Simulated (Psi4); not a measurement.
**B3LYP/6-31G(d) (Cartesian functions) run of CH6BeSi (SMILES [CH3][Be][SiH3])**

Aim: the vertical ionisation energy of CH6BeSi at B3LYP/6-31G* (Cartesian functions), from 2 runs. 

The calculation is run with Psi4 1.11.

2 further runs of the same task are left out: 2 set aside as unsound or not needed.

**1. Starting point**

CH6BeSi has 9 atoms, charge 0, and is taken as a singlet. SMILES: `[CH3][Be][SiH3]`. The shape comes from GFN2-xTB, which is rough for such elements, and wasn't checked as a minimum.

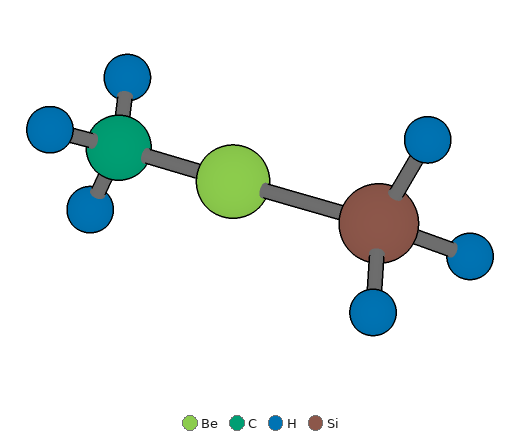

Viewed from a chosen angle; beryllium green, carbon teal, hydrogen blue, silicon brown.

**2. Energy and forces at B3LYP/6-31G(d) (Cartesian functions)**

ch6besi.dat reads:

```
memory 1600 MB

molecule system {
  Be
  C 1 1.729991
  H 2 1.0922 1 114.00426
  H 2 1.091352 3 104.27768 1 125.93799
  H 2 1.092271 4 104.25943 3 -109.00667
  Si 1 2.179951 3 154.54551 2 178.52919
  H 6 1.473283 1 117.26349 3 176.74129
  H 6 1.473497 7 101.17797 1 128.34349
  H 6 1.473554 7 101.06918 8 103.8905
  symmetry c1
}

set {
  basis 6-31G*
  puream false
  e_convergence 1e-09
  d_convergence 1e-08
  scf_type pk
  dft_radial_points 99
  dft_spherical_points 590
}

result, w = gradient("b3lyp", return_wfn=True)
oeprop(w, "WIBERG_LOWDIN_INDICES", "MULLIKEN_CHARGES", "LOWDIN_CHARGES")
```

The run is started by

```sh
$ psi4 ch6besi.dat ch6besi.out -n 1
```

ch6besi.out:

```text
[...]
  Running in c1 symmetry.
[...]
  Nuclear repulsion =   70.279424107451433
[...]
  Multiplicity = 1
[...]
  Nalpha       = 15
  Nbeta        = 15
[...]
    Number of basis functions: 61
[...]
   @RKS iter   1:  -345.67284239673870   -4.66818e-01   1.15559e-02 ADIIS/DIIS
[...]
   @RKS iter  10:  -345.94607730322269   -9.09495e-13   1.42175e-09 DIIS
[...]
    Orbital Energies [Eh]
    ---------------------
    Doubly Occupied:
       1A    -66.094412     2A    -10.151232     3A     -5.251295
       4A     -4.040029     5A     -3.609744     6A     -3.609739
       7A     -3.608073     8A     -0.673979     9A     -0.524047
      10A     -0.383674    11A     -0.383490    12A     -0.329949
      13A     -0.329780    14A     -0.323258    15A     -0.279088
[...]
  @RKS Final Energy:  -345.94607730322269
   => Energetics <=
    Nuclear Repulsion Energy =             70.2794241074514332
    One-Electron Energy =                -615.1133462651932859
    Two-Electron Energy =                 224.2756121158707003
    DFT Exchange-Correlation Energy =     -25.3877672613515237
    Empirical Dispersion Energy =           0.0000000000000000
    VV10 Nonlocal Energy =                  0.0000000000000000
    Total Energy =                       -345.9460773032227507
[...]
 Multipole Moments:
 ------------------------------------------------------------------------------------
     Multipole            Electronic (a.u.)      Nuclear  (a.u.)        Total (a.u.)
 ------------------------------------------------------------------------------------
 L = 1.  Multiply by 2.5417464519 to convert [e a0] to [Debye]
 Dipole X            :         -0.0531449            0.0416820           -0.0114629
 Dipole Y            :          0.0611515           -0.0458174            0.0153341
 Dipole Z            :         -1.0585227            1.6774431            0.6189204
 Magnitude           :                                                    0.6192165
[...]
  -Total Gradient:
     Atom            X                  Y                   Z
    ------   -----------------  -----------------  -----------------
       1        0.000001996850     0.000100576170    -0.017872344440
       2       -0.000496073341     0.000127772039     0.010395230372
       3        0.000079338539     0.007199361587     0.002191924270
       4        0.006587300433    -0.003817012451     0.002154398021
       5       -0.006192252317    -0.003585594985     0.002210545784
       6       -0.000113437607     0.000086344881     0.005599590296
       7        0.000988339721    -0.010966388690    -0.001407186897
       8        0.008951494521     0.006177557166    -0.001534851632
       9       -0.009806331586     0.004677678087    -0.001738166747
[...]
  Mulliken Charges: (a.u.)
   Center  Symbol    Alpha    Beta     Spin     Total
       1    BE     1.80893  1.80893  0.00000  0.38214
       2     C     3.31918  3.31918  0.00000 -0.63837
       3     H     0.42243  0.42243  0.00000  0.15514
       4     H     0.42202  0.42202  0.00000  0.15596
       5     H     0.42241  0.42241  0.00000  0.15519
       6    SI     7.03099  7.03099  0.00000 -0.06199
       7     H     0.52464  0.52464  0.00000 -0.04928
       8     H     0.52470  0.52470  0.00000 -0.04941
       9     H     0.52469  0.52469  0.00000 -0.04938
   Total alpha = 15.00000, Total beta = 15.00000, Total charge = -0.00000
[...]
```

Run time: 11 s. Hardware: 1 thread of Intel Xeon 6975P-C (Granite Rapids), shared host; peak memory 0.99 GiB.

**3. The doublet cation: a single-point energy at UB3LYP/6-31G(d) (Cartesian functions)**

calc.inp reads:

```
memory 1600 mb

molecule {
  1 2
  Be     0.013050     0.014210     0.272500
  C     -0.001980    -0.014920     2.002180
  H     -0.985360    -0.211850     2.434710
  H      0.320600     0.912630     2.478250
  H      0.641730    -0.780540     2.440950
  Si     0.006760     0.021540    -1.907430
  H      1.266520     0.374780    -2.584770
  H     -0.939390     0.937910    -2.567930
  H     -0.321930    -1.253750    -2.568460
  symmetry c1
  no_reorient
  no_com
}

set globals {
  basis                6-31G*
  reference            uks
  puream               false
  e_convergence        1e-09
  d_convergence        1e-08
  scf_type             pk
  dft_radial_points    99
  dft_spherical_points 590
  maxiter              200
}

energy('b3lyp')
```

The run is started by

```sh
$ psi4 -n 1 calc.inp calc.out
```

calc.out:

```text
[...]
  Running in c1 symmetry.
[...]
  Nuclear repulsion =   70.279422674281435
[...]
  Multiplicity = 2
[...]
  Nalpha       = 15
  Nbeta        = 14
[...]
    Number of basis functions: 61
[...]
   @UKS iter   1:  -345.31034502527075   -1.04321e-01   1.11774e-02 DIIS/ADIIS
[...]
   @UKS iter  14:  -345.57961071624169   -2.61480e-12   3.29242e-09 DIIS
[...]
   @S^2 Observed:                7.559221745E-01
[...]
    Orbital Energies [Eh]
    ---------------------
    Alpha Occupied:
       1A    -66.342099     2A    -10.393706     3A     -5.499097
       4A     -4.331450     5A     -3.861155     6A     -3.855109
       7A     -3.855099     8A     -0.905011     9A     -0.761466
      10A     -0.602653    11A     -0.602519    12A     -0.581198
      13A     -0.551117    14A     -0.546916    15A     -0.546613
    Alpha Virtual:
      16A     -0.267296    17A     -0.267168    18A     -0.168652
      19A     -0.104246    20A     -0.103649    21A     -0.094628
      22A     -0.042809    23A     -0.015544    24A     -0.015230
      25A      0.013654    26A      0.048867    27A      0.048987
[...]
  @UKS Final Energy:  -345.57961071624169
   => Energetics <=
    Nuclear Repulsion Energy =             70.2794226742814345
    One-Electron Energy =                -607.9487109803735621
    Two-Electron Energy =                 217.2178892890819100
    DFT Exchange-Correlation Energy =     -25.1282116992315068
    Empirical Dispersion Energy =           0.0000000000000000
    VV10 Nonlocal Energy =                  0.0000000000000000
    Total Energy =                       -345.5796107162416888
[...]
 Multipole Moments:
 ------------------------------------------------------------------------------------
     Multipole            Electronic (a.u.)      Nuclear  (a.u.)        Total (a.u.)
 ------------------------------------------------------------------------------------
 L = 1.  Multiply by 2.5417464519 to convert [e a0] to [Debye]
 Dipole X            :         -0.2049510            0.2213436            0.0163926
 Dipole Y            :         -0.4492957            0.4687655            0.0194698
 Dipole Z            :         26.3412785          -26.3960536           -0.0547750
 Magnitude           :                                                    0.0603995
[...]
```

Wall time 17 s (1 thread of Intel Xeon 6975P-C (Granite Rapids), shared host); peak memory 0.99 GiB.

**4. Outcome**

At B3LYP/6-31G* (Cartesian functions):

| quantity | value |
| --- | --- |
| singlet CH6BeSi: total energy | -345.94608 Eh |
| singlet CH6BeSi: dipole moment | 1.57 D |
| singlet CH6BeSi: HOMO energy | -7.59 eV |
| singlet CH6BeSi: LUMO energy | -1.04 eV |
| singlet CH6BeSi: HOMO–LUMO gap | 6.55 eV |
| singlet CH6BeSi: largest force on an atom | 0.919 eV/Å |
| doublet cation: total energy | -345.57961 Eh |
| doublet cation: HOMO energy (highest over α and β) | -14.65 eV |
| doublet cation: LUMO energy (lowest over α and β) | -12.33 eV |
| doublet cation: ⟨S²⟩ | 0.756 |
| vertical ionisation energy (to the doublet cation) | 9.972 eV |

Removing an electron at fixed nuclei costs 9.97 eV (962 kJ/mol). The largest force (singlet CH6BeSi) is 0.92 eV/Å: the shape isn't a stationary point for this species at this level. −ε(HOMO) before ionisation, 7.59 eV, is 2.38 eV below this ionisation energy. Mulliken charges (singlet CH6BeSi) run from -0.64 on C2 to +0.38 on Be1; they depend strongly on the basis.
